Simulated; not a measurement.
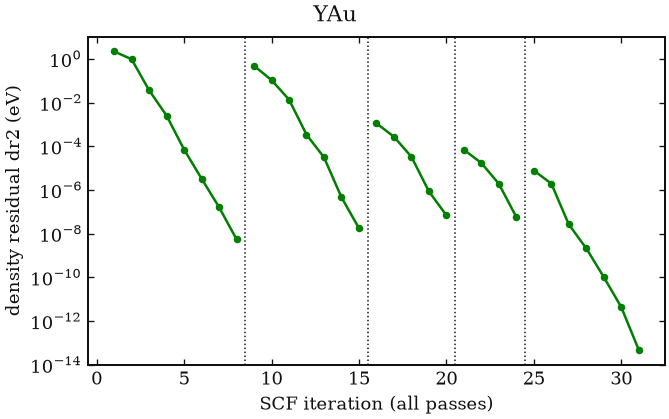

The plot shows the SCF iterations of a calculation: density residual dr2. Each stretch between dotted lines is the SCF of one geometry step of a relaxation. The starting density is a sum of atomic densities corrected by a trained network. Pass 5 re-solves the same geometry on a plane-wave basis chosen afresh for the new cell.

YAu (2 atoms in the cell), run with an electronic-structure code.

```
crystal:
  lattice:
    - [3.6044736879, 0.0, 0.0]
    - [0.0, 3.6044736879, 0.0]
    - [0.0, 0.0, 3.6044736879]
  atoms:
    - { symbol: "Y", position: [0.5, 0.5, 0.5] }
    - { symbol: Au, position: [0.0, 0.0, 0.0] }
basis:
  ecutwfc: 420
kpoints:
  mp_grid: { grid: [1, 1, 1] }
hamiltonian:
  xc: pbe
scf:
  occupations: { method: fermi_dirac, width: 0.15 }
  max_iter: 80
output:
  forces: true
  eigenvalues: true
  stress: true
relax:
  adjacent_minimum: "off"
  f_tol: 0.001
  max_steps: 60
  cell: { stress_tol: 0.01 }
```

Launched with:
```bash
dft run input.yaml --threads 1 --pin off --max-ram 2048MiB --backend cpu --events-out ev --progress --plain --runs-dir out
```

> Was self-consistency reached?

The run converged; it took 31 iterations in all. There are 5 passes, of 8, 7, 5, 4 and 7 iterations. In pass 1, the residual falls at every step. The relaxation met its thresholds.

> Is anything amiss with this input?

The input holds a fault (one k-point for a small cell). The SCF closed all the same, which doesn't make the results meaningful for the real system.

Time and hardware: the run behind this (2 atoms in its input) took 1.6 s of wall time on one thread of Arm Neoverse V2, with a peak memory of 0.34 GiB. The host was shared, and the program was a development build.
